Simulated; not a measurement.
# Dielectric response of BeTe (110) films, part 2 of 4

Wanted: ε of zincblende BeTe (110) by finite fields on slabs, and the band edges against the vacuum where run.

Plane-wave DFT, PBEsol, built-in PAW.

So far, gap on the k-mesh (eV): step 2 (relaxing the film, 10 atoms, units 5) 1.49.

## 3. Single point on the relaxed film, 10 atoms, units 5

The film was relaxed beforehand; a single point on the relaxed positions gives its levels and potential.

input.yaml

```yaml
crystal:
  lattice:
    - [3.98101118, 0.0, 0.0]
    - [0.0, 5.63, 0.0]
    - [0.0, 0.0, 25.9620223562]
  atoms:
    - { symbol: Be, position: [0.5, 0.5550231229, 0.3665969357] }
    - { symbol: Te, position: [0.0, 0.7518500567, 0.3419321453] }
    - { symbol: Be, position: [0.0, -0.0203121145, 0.4218508817] }
    - { symbol: Te, position: [0.5, 0.2294001326, 0.4239715536] }
    - { symbol: Be, position: [0.5, 0.4832338804, 0.4999999991] }
    - { symbol: Te, position: [0.0, 0.7348438399, 0.5000000007] }
    - { symbol: Be, position: [0.0, -0.0203121371, 0.5781491139] }
    - { symbol: Te, position: [0.5, 0.2294001151, 0.5760284509] }
    - { symbol: Be, position: [0.5, 0.5550230814, 0.6334030645] }
    - { symbol: Te, position: [0.0, 0.7518500227, 0.6580678546] }
kpoints:
  mp_grid: { grid: [8, 6, 1] }
hamiltonian:
  xc: pbesol
scf:
  occupations: { method: fixed }
  convergence: { dr2_threshold: 1.0e-09 }
efield:
  axis: 3
  dipole_correction: true
  ramp_position: 0.97
  ramp_width: 0.06
output:
  eigenvalues: true
  write_potential: true
  write_density: true
  volumetric_format: npy
```

Started as:

```sh
$ dft run input.yaml --threads 4 --pin off --max-ram 8192MiB --backend cpu --events-out ev --progress --plain --runs-dir out
```

Numbers of over 12 decimals in the logs are rounded to 6 here.

Log:

```text
[...]
Crystal: 10 atoms, lattice volume = 581.889 Å³
Basis set: ecut = 420 eV, 11417 PW (Γ)
Bands: 55, of which v1, the nominal top of the filled ones, is band 45 counted from 1 (44 counted from 0)
Symmetry: 2 space group operations
k-points: 20 of 48 (time reversal used)
[...]
SCF iter   1: F=—  HF=-34961.371239 eV  |F-HF|=—  |Δ(HF+E_count)|=         —  Δρ=1.72e-3  dr2=2.20e-2  ethr=1.77e-3  p=-0.000 e·Å  D=-2.02e-8 V/Å  ΔV_dip=0.00 eV  dr2_dipole=7.21e-10  V_vac-E_F(+/−)=5.33/5.33 eV  ⟨swp⟩=6.7  Hψ=4463  notcnv=0  defer=151
[...]
SCF iter  10: F=-34961.365737 eV  HF=-34961.365737 eV  |F-HF|=1.67e-10  |Δ(HF+E_count)|=   1.12e-9  Δρ=1.39e-7  dr2=1.72e-10  ethr=1.11e-12  p=0.000 e·Å  D=2.51e-8 V/Å  ΔV_dip=-0.00 eV  dr2_dipole=4.11e-13  V_vac-E_F(+/−)=5.33/5.33 eV  ⟨swp⟩=18.6  Hψ=5944  notcnv=0
SCF 1 converged in 10 iterations: F = -34961.365737 eV  dr2 = 1.72e-10
[...]
SCF converged after 10 iterations
Free energy (F): -34961.365737 eV
[...]
Internal energy: -34961.365737 eV  (E = F + TS)
E sigma→0 (E₀):  -34961.365737 eV
Fermi energy:    -0.533261 eV
Dipole field:    D = -0.000000 V/Å  (p = -0.000002 e·Å, saw-weighted, corrected)
Work function:   Φ+ = 5.3266 eV   Φ− = 5.3266 eV
[...]
--- Band table (eV; the first three rows and the last of 20) ---
  k-point 0: bands = [... 41 lower, -1.1365, -0.9266, -0.8870, -0.5333, 1.6606, 2.3941, 2.5120, 3.1547, ... 6 higher]
  k-point 1: bands = [... 41 lower, -1.1564, -1.0452, -0.9532, -0.8051, 1.7431, 2.4681, 2.6038, 2.9614, ... 6 higher]
  k-point 2: bands = [... 41 lower, -1.3883, -1.3852, -1.3490, -0.9598, 1.9106, 2.4837, 2.6656, 3.0407, ... 6 higher]
  k-point 19: bands = [... 41 lower, -2.2197, -1.9962, -1.3652, -1.2910, 1.8956, 2.5097, 3.3462, 3.3623, ... 6 higher]
```

Wall time 31 s (4 threads of Intel Xeon Platinum 8259CL at 2.50GHz (Skylake/Cascade Lake), shared host); peak memory 1.4 GiB; 1.9 min of CPU time.

This step gave:

```yaml
gap_on_the_k_mesh: 1.488 eV
dipole_along_the_normal: -1.55e-6 e·Å
```

Running mean over 1.991 Å of the planar mean; the ramp of the sawtooth is left out. The electron's electrostatic potential energy less the highest filled level by z:

| z (Å) | electron's electrostatic potential energy less the highest filled level (eV) |
| --- | --- |
| 4 | 5.33 |
| 5 | 5.32 |
| 6 | 5.30 |
| 7 | 4.80 |
| 8 | 2.91 |
| 9 | -0.0172 |
| 10 | -1.47 |
| 11 | -1.11 |
| 12 | -0.857 |
| 13 | -0.888 |
| 14 | -0.859 |
| 15 | -1.12 |
| 16 | -1.44 |
| 17 | 0.0416 |
| 18 | 2.99 |
| 19 | 4.86 |
| 20 | 5.30 |
| 21 | 5.33 |
| 22 | 5.33 |

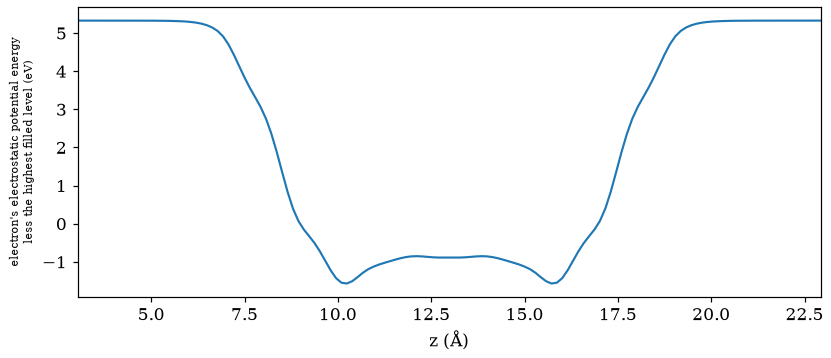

Electron's electrostatic potential energy less the highest filled level, plotted against z.

The gap is 1.49 eV, with the valence edge 5.33 eV and the conduction edge 3.84 eV under the upper vacuum level.

## 4. Single point, 10 atoms, units 5, field 0.05 V/Å

A sawtooth potential applies the field, turning back in the middle of the vacuum. With the dipole correction the typed value is the field outside the slab. The induced dipole is small, so the SCF threshold is tight.

Changes to input.yaml since step 3:

```diff
@@ -22,3 +22,3 @@
   occupations: { method: fixed }
-  convergence: { dr2_threshold: 1.0e-09 }
+  convergence: { dr2_threshold: 1.0e-10 }
 efield:
@@ -28,4 +28,4 @@
   ramp_width: 0.06
+  amplitude: 0.05
 output:
-  eigenvalues: true
   write_potential: true
```

Log:

```text
[...]
Crystal: 10 atoms, lattice volume = 581.889 Å³
Basis set: ecut = 420 eV, 11417 PW (Γ)
Bands: 55, of which v1, the nominal top of the filled ones, is band 45 counted from 1 (44 counted from 0)
Symmetry: 2 space group operations
k-points: 20 of 48 (time reversal used)
[...]
SCF iter  13: F=-34961.367186 eV  HF=-34961.367186 eV  |F-HF|=5.82e-11  |Δ(HF+E_count)|=  1.24e-10  Δρ=4.83e-8  dr2=1.22e-11  ethr=1.00e-12  p=0.058 e·Å  D=1.80e-2 V/Å  ΔV_dip=-0.47 eV  dr2_dipole=5.87e-14  V_vac-E_F(+/−)=5.67/4.95 eV  ⟨swp⟩=18.5  Hψ=5401  notcnv=0
SCF 1 converged in 13 iterations: F = -34961.367186 eV  dr2 = 1.22e-11
[...]
SCF converged after 13 iterations
[...]
Free energy (F): -34961.367186 eV
[...]
Internal energy: -34961.367186 eV  (E = F + TS)
E sigma→0 (E₀):  -34961.367186 eV
Fermi energy:    -0.532915 eV
Dipole field:    D = 0.018024 V/Å  (p = 0.057962 e·Å, saw-weighted, corrected)
Work function:   not extracted (applied field tilts the vacuum); planar V_es + V_field profile in the machine report
[...]
--- Band table (eV; the first three rows and the last of 20) ---
  k-point 0: bands = [... 41 lower, -1.1369, -0.9269, -0.8864, -0.5329, 1.6601, 2.3937, 2.5114, 3.1413, ... 6 higher]
  k-point 1: bands = [... 41 lower, -1.1568, -1.0456, -0.9525, -0.8044, 1.7426, 2.4679, 2.6027, 2.9610, ... 6 higher]
  k-point 2: bands = [... 41 lower, -1.3916, -1.3853, -1.3447, -0.9593, 1.9099, 2.4838, 2.6648, 3.0365, ... 6 higher]
  k-point 19: bands = [... 41 lower, -2.2205, -1.9962, -1.3670, -1.2885, 1.8945, 2.5105, 3.3456, 3.3620, ... 6 higher]
```

Elapsed: 35 s, on 4 threads; peak memory 1.4 GiB; 2.2 min of CPU time.

Numbers from this step:

```yaml
gap_on_the_k_mesh: 1.487 eV
dipole_along_the_normal: 0.05796 e·Å
```

The dipole is 0.0580 e·Å, and the gap on the mesh 1.487 eV.

## 5. Single point, 10 atoms, units 5, field -0.05 V/Å

Changes to input.yaml since step 4:

```diff
@@ -28,3 +28,3 @@
   ramp_width: 0.06
-  amplitude: 0.05
+  amplitude: -0.05
 output:
```

Log:

```text
[...]
Crystal: 10 atoms, lattice volume = 581.889 Å³
Basis set: ecut = 420 eV, 11417 PW (Γ)
Bands: 55, of which v1, the nominal top of the filled ones, is band 45 counted from 1 (44 counted from 0)
Symmetry: 2 space group operations
k-points: 20 of 48 (time reversal used)
[...]
k-point 0: bands = [... 41 lower, -1.1369, -0.9269, -0.8864, -0.5329, 1.6601, 2.3937, 2.5114, 3.1413, ... 6 higher]
  k-point 1: bands = [... 41 lower, -1.1568, -1.0456, -0.9525, -0.8044, 1.7426, 2.4679, 2.6027, 2.9610, ... 6 higher]
  k-point 2: bands = [... 41 lower, -1.3916, -1.3853, -1.3447, -0.9593, 1.9099, 2.4838, 2.6648, 3.0365, ... 6 higher]
  k-point 19: bands = [... 41 lower, -2.2205, -1.9962, -1.3670, -1.2885, 1.8945, 2.5105, 3.3456, 3.3620, ... 6 higher]
[key lines of the parts left out:]
SCF converged after 13 iterations
Free energy (F): -34961.367186 eV
Fermi energy:    -0.532915 eV
Dipole field:    D = -0.018025 V/Å  (p = -0.057962 e·Å, saw-weighted, corrected)
```

Run time: 37 s. Hardware: 4 threads; peak memory 1.4 GiB; 2.3 min of CPU time.

The dipole is -0.0580 e·Å, and the gap on the mesh 1.487 eV.

## 6. Response with the atoms held, 10 atoms, units 5

This step: plane-wave DFT, PBEsol, built-in PAW; response to a field along the normal, atoms held.

The two fields give this film's response with the atoms held: the electronic part.

Numbers from this step:

- equivalent conductor thickness p/(ε₀AE): 9.359 Å
- distance between the outer atoms: 8.208 Å
- thickness: 9.953 Å
- inner field over outer field: 0.1294
- local ε in the middle: 7.725

Local field over the applied field, running mean. From the potentials at -0.05 and 0.05 V/Å; running mean over 1.991 Å, taken twice. Local field over applied field against z:

| z (Å) | local field over applied field |
| --- | --- |
| 4 | 0.999 |
| 5 | 0.991 |
| 6 | 0.938 |
| 7 | 0.757 |
| 8 | 0.458 |
| 9 | 0.210 |
| 10 | 0.125 |
| 11 | 0.131 |
| 12 | 0.132 |
| 13 | 0.128 |
| 14 | 0.133 |
| 15 | 0.130 |
| 16 | 0.126 |
| 17 | 0.216 |
| 18 | 0.470 |
| 19 | 0.766 |
| 20 | 0.941 |
| 21 | 0.991 |

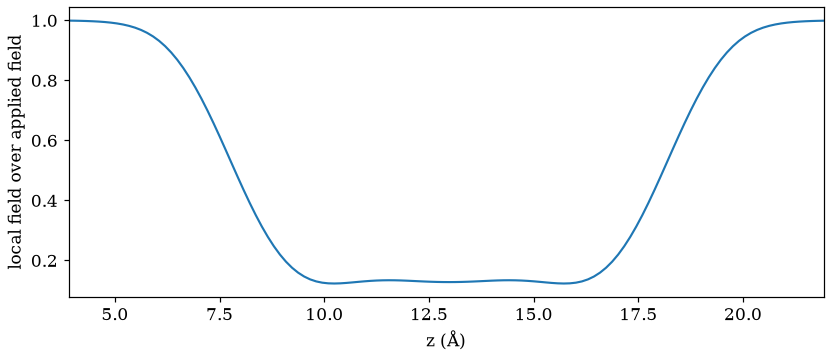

Local field over applied field, plotted against z.

The induced electron density oscillates, so the rows of the table below give means over windows of 2.02 Å about each position, cut where the curve ends. Its maxima inside the range that stand out by 2 % of the span (Å: e/Å³ per V/Å): 7.8: 0.00287, 11.5: 8.8e-4, 13.6: 7.5e-4, 15.6: 0.00106. Its minima: 10.4: -0.00106, 12.4: -7.5e-4, 14.4: -8.8e-4, 18.2: -0.00287.

Electrons, planar mean, per unit field. Induced electron density against z; means over each step:

| z (Å) | induced electron density (e/Å³ per V/Å) |
| --- | --- |
| 4.90 | 4.8e-5 |
| 6.92 | 0.00150 |
| 8.94 | 0.00102 |
| 10.96 | -8.1e-5 |
| 12.98 | -7.7e-7 |
| 15.00 | 8.2e-5 |
| 17.02 | -0.00103 |
| 19.04 | -0.00150 |
| 21.06 | -5.1e-5 |

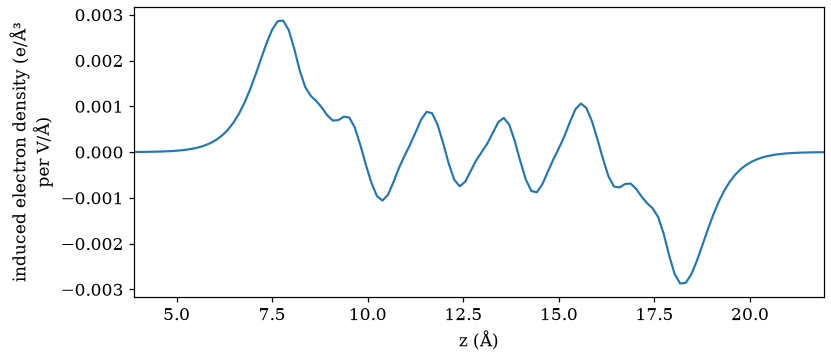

Induced electron density, plotted against z.

By hand: between -0.05 and 0.05 V/Å the dipole changes by 0.1159 e·Å, a slope of 1.159 e·Å²/V. A perfect conductor of thickness t has p = ε₀AEt, so t = 180.95 × 1.159 / 22.413 = 9.36 Å (e/ε₀ = 180.95 V·Å, A in Å²).

The induced dipole is that of a conductor 9.36 Å thick.

## 7. Field on, atoms free, 10 atoms, field 0.05 V/Å

This step: plane-wave DFT, PBEsol, built-in PAW.

Now the atoms may follow the field. A weak field makes forces of meV/Å to tens of meV/Å, so the force tolerance is set well below the usual one.

Changes to input.yaml since step 5:

```diff
@@ -28,3 +28,6 @@
   ramp_width: 0.06
-  amplitude: -0.05
+  amplitude: 0.05
+relax:
+  f_tol: 0.0006
+  max_steps: 70
 output:
```

Log:

```text
[...]
Crystal: 10 atoms, lattice volume = 581.889 Å³
Basis set: ecut = 420 eV, 11417 PW (Γ), exchange–correlation on 54×80×360 points (8 copies of the dense FFT grid, shifted against one another)
Bands: 55, of which v1, the nominal top of the filled ones, is band 45 counted from 1 (44 counted from 0)
Symmetry: 2 space group operations
k-points: 20 of 48 (time reversal used)
[...]
SCF iter  13: F=-34961.367066 eV  HF=-34961.367066 eV  |F-HF|=3.64e-11  |Δ(HF+E_count)|=  1.89e-10  Δρ=4.88e-8  dr2=1.26e-11  ethr=1.00e-12  p=0.058 e·Å  D=1.80e-2 V/Å  ΔV_dip=-0.47 eV  dr2_dipole=1.05e-13  V_vac-E_F(+/−)=5.67/4.95 eV  ⟨swp⟩=7.1  Hψ=4993  notcnv=0
SCF 1 converged in 13 iterations: F = -34961.367066 eV  dr2 = 1.26e-11
[...]
relax step   1: F+E_penalty+E_count = -34961.36706617 eV  Δ(F+E_penalty+E_count) = +0.000e0 eV  max|allowed force component| = 1.045e-2 eV/Å  Δτ_max = 0.0000 Å  (13 SCF iters, accepted)
[...]
SCF iter   8: F=-34961.367080 eV  HF=-34961.367080 eV  |F-HF|=7.28e-12  |Δ(HF+E_count)|=  6.55e-10  Δρ=6.44e-8  dr2=2.12e-11  ethr=1.00e-12  p=0.060 e·Å  D=1.85e-2 V/Å  ΔV_dip=-0.48 eV  dr2_dipole=1.66e-14  V_vac-E_F(+/−)=5.66/4.96 eV  ⟨swp⟩=7.3  Hψ=5005  notcnv=0
SCF 2 converged in 8 iterations: F = -34961.367080 eV  dr2 = 2.12e-11
relax step   2: F+E_penalty+E_count = -34961.36707986 eV  Δ(F+E_penalty+E_count) = -1.369e-5 eV  max|allowed force component| = 8.070e-3 eV/Å  Δτ_max = 0.0028 Å  (8 SCF iters, accepted)
SCF iter   1: F=—  HF=-34961.367088 eV  |F-HF|=—  |Δ(HF+E_count)|=         —  Δρ=3.33e-5  dr2=9.18e-6  ethr=2.47e-7  p=0.060 e·Å  D=1.85e-2 V/Å  ΔV_dip=-0.48 eV  dr2_dipole=1.68e-6  V_vac-E_F(+/−)=5.66/4.96 eV  ⟨swp⟩=4.0  Hψ=2094  notcnv=0  defer=160
[...]
SCF iter   7: F=-34961.367099 eV  HF=-34961.367099 eV  |F-HF|=9.46e-11  |Δ(HF+E_count)|=  8.51e-10  Δρ=8.96e-8  dr2=5.68e-11  ethr=1.00e-12  p=0.059 e·Å  D=1.84e-2 V/Å  ΔV_dip=-0.48 eV  dr2_dipole=1.07e-12  V_vac-E_F(+/−)=5.67/4.96 eV  ⟨swp⟩=7.5  Hψ=5125  notcnv=0
SCF 3 converged in 7 iterations: F = -34961.367099 eV  dr2 = 5.68e-11
relax step   3: F+E_penalty+E_count = -34961.36709923 eV  Δ(F+E_penalty+E_count) = -1.937e-5 eV  max|allowed force component| = 1.103e-3 eV/Å  Δτ_max = 0.0018 Å  (7 SCF iters, accepted)
SCF iter   1: F=—  HF=-34961.367099 eV  |F-HF|=—  |Δ(HF+E_count)|=         —  Δρ=5.00e-6  dr2=1.87e-7  ethr=1.71e-9  p=0.059 e·Å  D=1.84e-2 V/Å  ΔV_dip=-0.48 eV  dr2_dipole=2.38e-8  V_vac-E_F(+/−)=5.67/4.96 eV  ⟨swp⟩=3.8  Hψ=2073  notcnv=0  defer=111
[...]
SCF iter   6: F=-34961.367099 eV  HF=-34961.367099 eV  |F-HF|=5.09e-11  |Δ(HF+E_count)|=  2.18e-11  Δρ=4.02e-8  dr2=1.48e-11  ethr=1.00e-12  p=0.059 e·Å  D=1.84e-2 V/Å  ΔV_dip=-0.48 eV  dr2_dipole=3.90e-13  V_vac-E_F(+/−)=5.67/4.96 eV  ⟨swp⟩=6.9  Hψ=4752  notcnv=0
SCF 4 converged in 6 iterations: F = -34961.367099 eV  dr2 = 1.48e-11
relax step   4: F+E_penalty+E_count = -34961.36709946 eV  Δ(F+E_penalty+E_count) = -2.314e-7 eV  max|allowed force component| = 2.503e-4 eV/Å  Δτ_max = 0.0002 Å  (6 SCF iters, accepted)
NSCF: frozen V_eff on 20 k-points
[...]
SCF converged after 6 iterations
[...]
Free energy (F): -34961.367099 eV
[...]
Internal energy: -34961.367099 eV  (E = F + TS)
E sigma→0 (E₀):  -34961.367099 eV
Fermi energy:    -0.534328 eV
Dipole field:    D = 0.018363 V/Å  (p = 0.059052 e·Å, saw-weighted, corrected)
Work function:   not extracted (applied field tilts the vacuum); planar V_es + V_field profile in the machine report
[...]
--- Forces (eV/Å), atoms counted from 1 ---
  atom   1  Be     0.00000000    -0.00006367     0.00011796
  atom   2  Te     0.00000000    -0.00008401    -0.00013413
  atom   3  Be     0.00000000     0.00012173     0.00012750
  atom   4  Te     0.00000000     0.00004081    -0.00025050
  atom   5  Be     0.00000000     0.00001830     0.00004083
  atom   6  Te     0.00000000    -0.00014378     0.00000712
  atom   7  Be     0.00000000    -0.00001560     0.00016404
  atom   8  Te     0.00000000     0.00012801    -0.00001516
  atom   9  Be     0.00000000     0.00000824     0.00002901
  atom  10  Te     0.00000000    -0.00000933    -0.00008829
  max |Σ_I F_I| component: 1.62e-6 eV/Å
--- Band table (eV; the first three rows and the last of 20) ---
  k-point 0: bands = [... 41 lower, -1.1365, -0.9276, -0.8869, -0.5343, 1.6597, 2.3937, 2.5109, 3.1422, ... 6 higher]
  k-point 1: bands = [... 41 lower, -1.1571, -1.0464, -0.9526, -0.8059, 1.7423, 2.4678, 2.6022, 2.9603, ... 6 higher]
  k-point 2: bands = [... 41 lower, -1.3922, -1.3851, -1.3468, -0.9596, 1.9097, 2.4836, 2.6643, 3.0373, ... 6 higher]
  k-point 19: bands = [... 41 lower, -2.2196, -1.9970, -1.3675, -1.2881, 1.8946, 2.5107, 3.3459, 3.3620, ... 6 higher]
--- Relaxed structure (4 steps of the walk, 4 accepted, 0 SCFs on fresh bases) ---
  F+E_penalty+E_count = -34961.36709946 eV   max|allowed force component| = 2.503e-4 eV/Å
  atoms:
    - { symbol: Be, position: [0.5, 0.554747, 0.366619] }
    - { symbol: Te, position: [0.0, 0.751556, 0.341912] }
    - { symbol: Be, position: [0.0, -0.020282, 0.421862] }
    - { symbol: Te, position: [0.5, 0.229306, 0.423964] }
    - { symbol: Be, position: [0.5, 0.483394, 0.500022] }
    - { symbol: Te, position: [0.0, 0.734996, 0.499972] }
    - { symbol: Be, position: [0.0, -0.020178, 0.578177] }
    - { symbol: Te, position: [0.5, 0.229477, 0.576013] }
    - { symbol: Be, position: [0.5, 0.555051, 0.633424] }
    - { symbol: Te, position: [0.0, 0.751934, 0.658036] }
```

Run time: 79 s. Hardware: 4 threads; peak memory 1.3 GiB; 4.9 min of CPU time.

Hardly anything moved in the relaxation; the energy changed by under 0.2 meV an atom.

This step gave:

```yaml
gap_on_the_k_mesh: 1.489 eV
dipole_along_the_normal: 0.05905 e·Å
```

The relaxation took 4 steps and lowered the energy by 3.3e-5 eV; the largest force on the free atoms ends at 2.5e-4 eV/Å.

The dipole is 0.0591 e·Å, and the gap on the mesh 1.489 eV.

## 8. Field on, atoms free, 10 atoms, field -0.05 V/Å

The opposite sign, again from the field-free geometry; the difference of the two cancels what relaxes without a field.

Changes to input.yaml since step 7:

```diff
@@ -28,3 +28,3 @@
   ramp_width: 0.06
-  amplitude: 0.05
+  amplitude: -0.05
 relax:
```

Log:

```text
[...]
Crystal: 10 atoms, lattice volume = 581.889 Å³
Basis set: ecut = 420 eV, 11417 PW (Γ), exchange–correlation on 54×80×360 points (8 copies of the dense FFT grid, shifted against one another)
Bands: 55, of which v1, the nominal top of the filled ones, is band 45 counted from 1 (44 counted from 0)
Symmetry: 2 space group operations
k-points: 20 of 48 (time reversal used)
[...]
- { symbol: Be, position: [0.0, -0.020178, 0.421823] }
    - { symbol: Te, position: [0.5, 0.229477, 0.423987] }
    - { symbol: Be, position: [0.5, 0.483394, 0.499978] }
    - { symbol: Te, position: [0.0, 0.734996, 0.500028] }
    - { symbol: Be, position: [0.0, -0.020282, 0.578138] }
    - { symbol: Te, position: [0.5, 0.229306, 0.576036] }
    - { symbol: Be, position: [0.5, 0.554747, 0.633381] }
    - { symbol: Te, position: [0.0, 0.751556, 0.658088] }
[key lines of the parts left out:]
SCF converged after 6 iterations
Free energy (F): -34961.367099 eV
Fermi energy:    -0.534328 eV
Dipole field:    D = -0.018364 V/Å  (p = -0.059052 e·Å, saw-weighted, corrected)
```

Elapsed: 77 s, on 4 threads; peak memory 1.3 GiB.

Hardly anything moved in the relaxation; the energy changed by under 0.2 meV an atom.

The relaxation took 4 steps and lowered the energy by 3.3e-5 eV; the largest force on the free atoms ends at 2.5e-4 eV/Å.

The dipole is -0.0591 e·Å, and the gap on the mesh 1.489 eV.

## 9. Response with the atoms relaxed, 10 atoms, units 5

This step: plane-wave DFT, PBEsol, built-in PAW; response to a field along the normal, atoms relaxed.

The two relaxed runs give the static response.

This step gave:

```
equivalent conductor thickness p/(ε₀AE) : 9.535 Å
distance between the outer atoms        : 8.207 Å
inner field over outer field            : 0.1228
local ε in the middle                   : 8.142
```

Local field over the applied field, running mean. From the potentials at -0.05 and 0.05 V/Å; running mean over 1.991 Å, taken twice. Local field over applied field against z:

| z (Å) | local field over applied field |
| --- | --- |
| 4 | 0.999 |
| 6 | 0.929 |
| 8 | 0.471 |
| 10 | 0.0872 |
| 12 | 0.122 |
| 14 | 0.121 |
| 16 | 0.0887 |
| 18 | 0.482 |
| 20 | 0.934 |

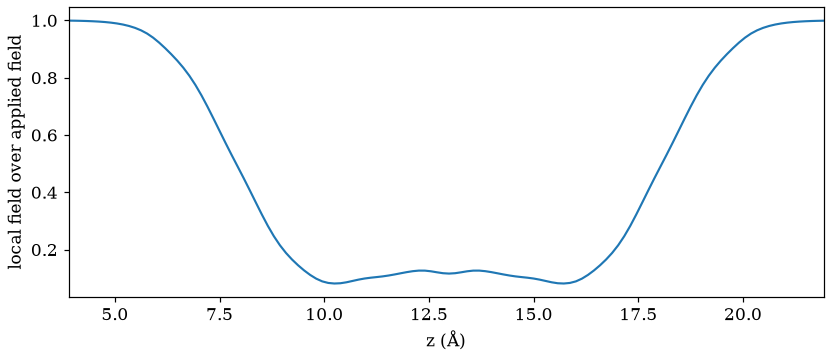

Local field over applied field against z.

The induced dipole is that of a conductor 9.54 Å thick.

(Part 2 of 4 ends here.)

[Logs are printed without paths, hosts, clocks, repeated set-up lines and the standing remarks that a program may print on its own settings, such as how far it seeks lower states.]

[Hosts, paths, dates, database ids (printed as entryN), source tags and the programs' standing remarks are cut or masked in the printed files.]

[Maps of the electrostatic potential energy from the program leave out the sawtooth potential of an applied field or a dipole correction, so their vacuum need not be flat; planar profiles and work functions include it.]
